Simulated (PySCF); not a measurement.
# CH₈OSi₃: EPR calculation

CH₈OSi₃, multiplicity 3, SMILES [SiH3]C[Si]O[SiH3], computed with UKS BHandHLYP, IGLO-III on C O Si, pcH-1 on H, non-relativistic, mean-field spin-orbit, GIAO (PySCF 2.14.0).

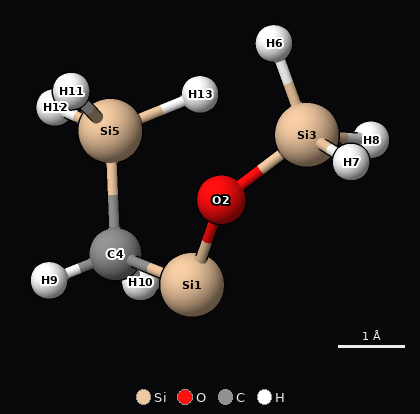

Fig. 1: The input geometry (ball-and-stick view, seen at a tilt; atoms are numbered from 1 in the order of the input).

### Input
```
{"job": {"kind": "epr", "xc": "BHandHLYP"}, "charge": 0, "multiplicity": 3}
Si     0.683097    -0.378367    -1.606928
O     -0.647822    -1.062888    -0.852572
Si    -1.030496    -2.255144     0.246712
C      1.145762     1.336989    -0.933523
Si     0.178381     1.671598     0.657239
H     -2.085159    -1.723307     1.156204
H     -1.555059    -3.453461    -0.470904
H      0.177831    -2.642982     1.037130
H      0.928541     2.125911    -1.672312
H      2.224945     1.364850    -0.710967
H     -1.285379     1.733857     0.380170
H      0.616983     2.982235     1.230338
H      0.450176     0.598749     1.660761
```

The first line tells a small driver script what to run in PySCF; the rest is the geometry in Å.

Launched with:
```bash
OMP_NUM_THREADS=1 python <driver script> task.json out
```

### Log
```
UKS, coarse grid
  cycle   1  E = -986.49115097  |g| = 5.28e-01
  cycle   2  E = -986.40055799  |g| = 7.39e-01
  cycle   3  E = -986.60037488  |g| = 6.37e-02
  cycle   4  E = -986.60253645  |g| = 2.83e-02
  cycle   5  E = -986.60303957  |g| = 7.99e-03
  cycle   6  E = -986.60313032  |g| = 3.83e-03
  cycle   7  E = -986.60316375  |g| = 1.07e-03
  cycle   8  E = -986.60316734  |g| = 4.44e-04
UKS, final grid
  cycle   1  E = -986.60317023  |g| = 2.46e-04
  cycle   2  E = -986.60317030  |g| = 1.75e-04
  cycle   3  E = -986.60317032  |g| = 8.39e-05
  cycle   4  E = -986.60317033  |g| = 6.27e-05
  cycle   5  E = -986.60317034  |g| = 6.84e-06
E = -986.60317034 Eh   <S^2> = 2.0042 (exact 2.0000)
g shifts (ppm)      1          2          3
  rmc          -159       -159       -159
  gc             30         22         58
  oz_so       -2121       -471        161
  total       -2250       -607         60
hyperfine (MHz)  atom isotope    a_iso     a_fc   dipolar eigenvalues
    0  29Si    -574.26    -575.72    -76.96     -3.66     80.61
    1   17O     -34.99     -34.96    -11.14     -1.15     12.29
    2  29Si     -13.06     -13.08     -1.84      0.68      1.16
    3   13C      55.79      55.79    -10.10     -8.46     18.57
    4  29Si      -4.27      -4.28     -3.21      1.29      1.92
    5    1H       3.04       3.04     -1.06     -0.93      1.98
    6    1H      -0.87      -0.86     -1.20     -1.05      2.25
    7    1H      -0.82      -0.82     -1.75     -1.24      3.00
    8    1H      22.17      22.17     -6.66     -1.17      7.83
    9    1H      10.62      10.62     -6.52     -1.54      8.05
   10    1H      -0.93      -0.93     -1.44     -0.93      2.37
   11    1H      10.70      10.70     -1.08     -0.61      1.69
   12    1H      -0.99      -0.99     -1.61     -1.04      2.65
zero-field splitting (cm-1)  D = 0.0890  E = 0.0149  (spin-spin -0.1839, spin-orbit -0.1881)
```

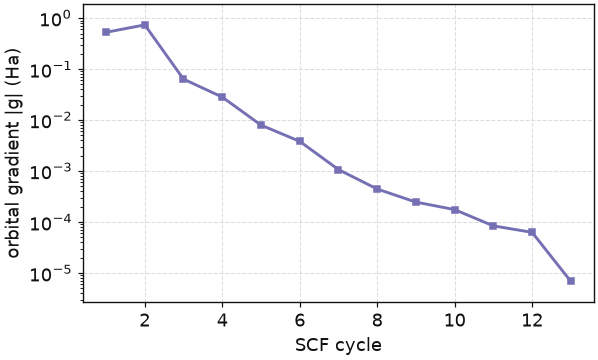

Fig. 2: Convergence of the self-consistent field: orbital gradient |g| against the SCF cycle. All cycles printed in the log are drawn one after another.

### Key numbers

```tsv
quantity	value
outcome	converged
total energy	−986.603170 hartree
⟨S²⟩	2.004
isotropic g	2.0014
hardware	1 CPU thread, shared host
wall time	97 s
peak memory	1 GiB
```

Hardware: one thread of Arm Neoverse V1. The machine was shared with other jobs.
